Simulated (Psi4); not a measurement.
**Cu2: excited-state calculation**

System: Cu2.
Method: TDA (BHLYP)/def2-SVP, RKS (Psi4 1.11).

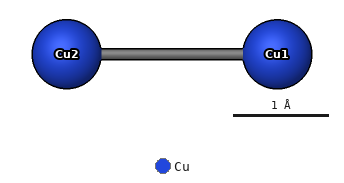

The input geometry (ball-and-stick view, seen on its broad side; atoms are numbered from 1 in the order of the input). Sticks mark near contacts. Bond lengths as drawn: Cu–Cu 2.22 Å.

Results in brief

| quantity | value |
| --- | --- |
| outcome | converged |
| total energy | −3280.436312 hartree |
| basis functions | 62 |
| HOMO | −5.84 eV |
| LUMO | −1.17 eV |
| dipole moment | 0.00 D |
| lowest excitation | 3.32 eV |
| hardware | 1 thread of Intel Xeon @ 2.50GHz (Skylake/Cascade Lake), 192 GiB of memory available, shared host |
| wall time | 9.3 s |
| peak memory | 0.38 GiB |

The input (input.inp)
```python
memory 1600 mb

molecule molecule1 {
  Cu     0.00000000     0.00000000     0.00000000
  Cu     0.00000000     0.00000000     4.19462508
  units au
  symmetry c1
}

set basis def2-SVP
set puream true
set scf_type pk
set dft_radial_points 99
set dft_spherical_points 590
set save_jk true

from psi4.driver.procrouting.response.scf_response import tdscf_excitations
e_tot, wfn = energy("bhhlyp", return_wfn=True)
states = tdscf_excitations(wfn, states=1, tda=True)
```

Launch command:
```bash
psi4 input.inp input.out -n 1
```

Output
```
Psi4 1.11 release

   => Loading Basis Set <=

    Name: DEF2-SVP
    Role: ORBITAL
    Keyword: BASIS

         ---------------------------------------------------------
                                   SCF
                              RKS Reference
                        1 Threads,   1525 MiB Core
         ---------------------------------------------------------

  ==> Geometry <==

    Molecular point group: c1
    Full point group: D_inf_h

    Geometry (in Bohr), charge = 0, multiplicity = 1:

       Center              X                  Y                   Z               Mass
    ------------   -----------------  -----------------  -----------------  -----------------
         CU           0.000000000000     0.000000000000    -2.097312540000    62.929597720000
         CU           0.000000000000     0.000000000000     2.097312540000    62.929597720000

  Running in c1 symmetry.

  Rotational constants: A = ************  B =      0.10874  C =      0.10874 [cm^-1]
  Rotational constants: A = ************  B =   3259.89548  C =   3259.89548 [MHz]
  Nuclear repulsion =  200.494676868713157

  Charge       = 0
  Multiplicity = 1
  Electrons    = 58
  Nalpha       = 29
  Nbeta        = 29

  ==> Algorithm <==

  SCF Algorithm Type is PK.
  DIIS enabled.
  MOM disabled.
  Fractional occupation disabled.
  Guess Type is SAD.
  Energy threshold   = 1.00e-06
  Density threshold  = 1.00e-06
  Integral threshold = 1.00e-12

  ==> Primary Basis <==

  Basis Set: DEF2-SVP
    Blend: DEF2-SVP
    Number of shells: 22
    Number of basis functions: 62
    Number of Cartesian functions: 72
    Spherical Harmonics?: true
    Max angular momentum: 3

  ==> DFT Potential <==

   => LibXC <=

    Version 7.1.2

   => Composite Functional: BHANDHLYP <=

    BHandHLYP Hyb-GGA Exchange-Correlation Functional

    Defined through Gaussian implementation.

    Deriv               =              1
    GGA                 =           TRUE
    Meta                =          FALSE

    Exchange Hybrid     =           TRUE
    MP2 Hybrid          =          FALSE

   => Exchange Functionals <=

    0.5000         Becke 88

   => Exact (HF) Exchange <=

    0.5000               HF

   => Correlation Functionals <=

    1.0000   Lee, Yang & Parr

   => LibXC Density Thresholds  <==

    XC_HYB_GGA_XC_BHANDHLYP:  1.00E-15

   => Molecular Quadrature <=

    Radial Scheme          =       TREUTLER
    Pruning Scheme         =           NONE
    Nuclear Scheme         =       TREUTLER

    Blocking Scheme        =         OCTREE
    BS radius alpha        =              1
    Pruning alpha          =              1
    Radial Points          =             99
    Spherical Points       =            590
    Total Points           =         109916
    Total Blocks           =            972
    Max Points             =            255
    Max Functions          =             57
    Weights Tolerance      =       1.00E-15

  ==> Integral Setup <==

  Using in-core PK algorithm.
   Calculation information:
      Number of atoms:                   2
      Number of AO shells:              22
      Number of primitives:             58
      Number of atomic orbitals:        72
      Number of basis functions:        62

      Integral cutoff                 1.00e-12
      Number of threads:                 1

  Performing in-core PK
  Using 3816162 doubles for integral storage.
  We computed 28304 shell quartets total.
  Whereas there are 32131 unique shell quartets.

  ==> DiskJK: Disk-Based J/K Matrices <==

    J tasked:                  Yes
    K tasked:                  Yes
    wK tasked:                  No
    Memory [MiB]:             1010
    Schwarz Cutoff:          1E-12

  Cached 100.0% of DFT collocation blocks in 0.130 [GiB].

  Minimum eigenvalue in the overlap matrix is 4.0346286333E-02.
  Reciprocal condition number of the overlap matrix is 1.2304769545E-02.
    Using symmetric orthogonalization.

  ==> Pre-Iterations <==

  SCF Guess: Superposition of Atomic Densities via on-the-fly atomic UHF (no occupation information).

   -------------------------
    Irrep   Nso     Nmo
   -------------------------
     A         62      62
   -------------------------
    Total      62      62
   -------------------------

  ==> Iterations <==

                        Total Energy        Delta E     RMS |[F,P]|

   @RKS iter SAD: -3274.42433547266364   -3.27442e+03   0.00000e+00
   @RKS iter   1: -3276.71403701145573   -2.28970e+00   4.56880e-02 DIIS/ADIIS
   @RKS iter   2: -3236.99140016896490    3.97226e+01   8.74898e-02 DIIS/ADIIS
   @RKS iter   3: -3280.08827792932107   -4.30969e+01   1.84509e-02 DIIS/ADIIS
   @RKS iter   4: -3280.43055509399119   -3.42277e-01   2.41386e-03 DIIS/ADIIS
   @RKS iter   5: -3280.42509436383489    5.46073e-03   3.21802e-03 DIIS/ADIIS
   @RKS iter   6: -3280.43593118344234   -1.08368e-02   5.60618e-04 DIIS/ADIIS
   @RKS iter   7: -3280.43630194121624   -3.70758e-04   4.06686e-05 DIIS
   @RKS iter   8: -3280.43631013871800   -8.19750e-06   1.89107e-05 DIIS
   @RKS iter   9: -3280.43631212932314   -1.99061e-06   1.50182e-06 DIIS
   @RKS iter  10: -3280.43631215027426   -2.09511e-08   7.88543e-07 DIIS
  Energy and wave function converged.

  ==> Post-Iterations <==

   Electrons on quadrature grid:
      Ntotal   =   58.0000004190 ; deviation = 4.190e-07

    Orbital Energies [Eh]
    ---------------------

    Doubly Occupied:

       1A   -325.177280     2A   -325.177252     3A    -39.535297
       4A    -39.535281     5A    -34.598361     6A    -34.598357
       7A    -34.597688     8A    -34.597688     9A    -34.597664
      10A    -34.597664    11A     -4.519012    12A     -4.518248
      13A     -2.951126    14A     -2.944814    15A     -2.943681
      16A     -2.943681    17A     -2.943141    18A     -2.943141
      19A     -0.345122    20A     -0.334120    21A     -0.334120
      22A     -0.316034    23A     -0.316034    24A     -0.309516
      25A     -0.309516    26A     -0.297617    27A     -0.297617
      28A     -0.290410    29A     -0.214552

    Virtual:

      30A     -0.043055    31A      0.070419    32A      0.109932
      33A      0.109932    34A      0.129721    35A      0.168252
      36A      0.237389    37A      0.237389    38A      0.480286
      39A      1.054381    40A      1.054381    41A      1.137611
      42A      1.137612    43A      1.166529    44A      1.223422
      45A      1.223423    46A      1.430157    47A      1.430157
      48A      1.827018    49A      6.036628    50A      6.036628
      51A      6.037113    52A      6.037731    53A      6.037732
      54A      6.037786    55A      6.037787    56A      6.038853
      57A      6.038853    58A      6.040746    59A      6.040746
      60A      6.040755    61A      6.040755    62A      6.059065

    Final Occupation by Irrep:
              A
    DOCC [    29 ]
    NA   [    29 ]
    NB   [    29 ]

  @RKS Final Energy: -3280.43631215027426

   => Energetics <=

    Nuclear Repulsion Energy =            200.4946768687131566
    One-Electron Energy =               -4979.0218255370391489
    Two-Electron Energy =                1566.8503169404525579
    DFT Exchange-Correlation Energy =     -68.7594804224008413
    Empirical Dispersion Energy =           0.0000000000000000
    VV10 Nonlocal Energy =                  0.0000000000000000
    Total Energy =                      -3280.4363121502742615

Computation Completed

Properties will be evaluated at   0.000000,   0.000000,   0.000000 [a0]

Properties computed using the SCF density matrix

 Multipole Moments:

 ------------------------------------------------------------------------------------
     Multipole            Electronic (a.u.)      Nuclear  (a.u.)        Total (a.u.)
 ------------------------------------------------------------------------------------

 L = 1.  Multiply by 2.5417464519 to convert [e a0] to [Debye]
 Dipole X            :          0.0000000            0.0000000            0.0000000
 Dipole Y            :          0.0000000            0.0000000            0.0000000
 Dipole Z            :         -0.0000000            0.0000000           -0.0000000
 Magnitude           :                                                    0.0000000

 ------------------------------------------------------------------------------------

	total time  =          4 seconds =       0.07 minutes

******************************************************************************************
**********                               WARNING                                **********
**********       The names of excited state variables changed between 1.5       **********
**********     and 1.6. For a quick solution, remove the symmetry specifier     **********
**********   from the variable name. For full details, see 'Notes on Psivars'   **********
**********                        in the documentation.                         **********
******************************************************************************************

         ---------------------------------------------------------
                         TDSCF excitation energies
         ---------------------------------------------------------

  ==> Options <==

     Residual threshold  : 1.0000e-04
     Initial guess       : denominators
     Reference           : RHF
     Solver type         : TDA (Davidson)

  ==> Requested Excitations <==

      1 singlet states with A symmetry

  ==> Seeking the lowest 1 singlet states with A symmetry

                         Generalized Davidson Solver

  ==> Options <==

    Max number of iterations        = 60
    Eigenvector tolerance           = 1.0000e-04
    Max number of expansion vectors = 200

  => Iterations <=
                           Max[D[value]]     Max[|R|]   # vectors
  DavidsonSolver iter   1:   1.35845e-01  7.80097e-02      4
  DavidsonSolver iter   2:   1.10827e-02  5.72253e-02      5
  DavidsonSolver iter   3:   2.60457e-03  5.22858e-03      6
  DavidsonSolver iter   4:   5.50489e-05  1.65059e-03      7
  DavidsonSolver iter   5:   2.00936e-06  2.99021e-04      8
  DavidsonSolver iter   6:   4.13222e-08  4.08708e-05      9      Converged

******************************************************************************************
**********                               WARNING                                **********
**********  Length-gauge rotatory strengths are **NOT** gauge-origin invariant  **********
******************************************************************************************

                                    Excitation Energy         Total Energy        Oscillator Strength             Rotatory Strength
     #   Sym: GS->ES (Trans)        au              eV              au          au (length)    au (velocity)    au (length)    au (velocity)
    ---- -------------------- --------------- --------------- --------------- --------------- --------------- --------------- ---------------
     1        A->A (1 A)       0.12210         3.32252        -3280.31421      0.0000          0.0000          0.0000          0.0000

Contributing excitations
Only contributions with abs(coeff) > 1.00e-01 will be printed:

Excited State    1 (1 A):   0.12210 au   373.16 nm f = 0.0000
  Sums of squares: Xssq =  1.000000e+00
     19a  ->  35a     0.134867 ( 1.819%)
     28a  ->  30a    -0.966966 (93.502%)
     28a  ->  34a    -0.188998 ( 3.572%)

******************************************************************************************
**********                               WARNING                                **********
**********       The names of excited state variables changed between 1.5       **********
**********     and 1.6. For a quick solution, remove the symmetry specifier     **********
**********   from the variable name. For full details, see 'Notes on Psivars'   **********
**********                        in the documentation.                         **********
******************************************************************************************

    Psi4 run time: 0:00:07.27
```

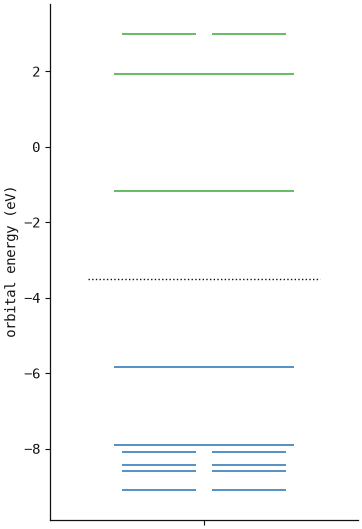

Orbital energies near the frontier; the dotted line parts filled from empty levels, and levels within 0.02 eV of each other stand side by side. Highest filled −5.84 eV, lowest empty −1.17 eV, 4.67 eV apart.
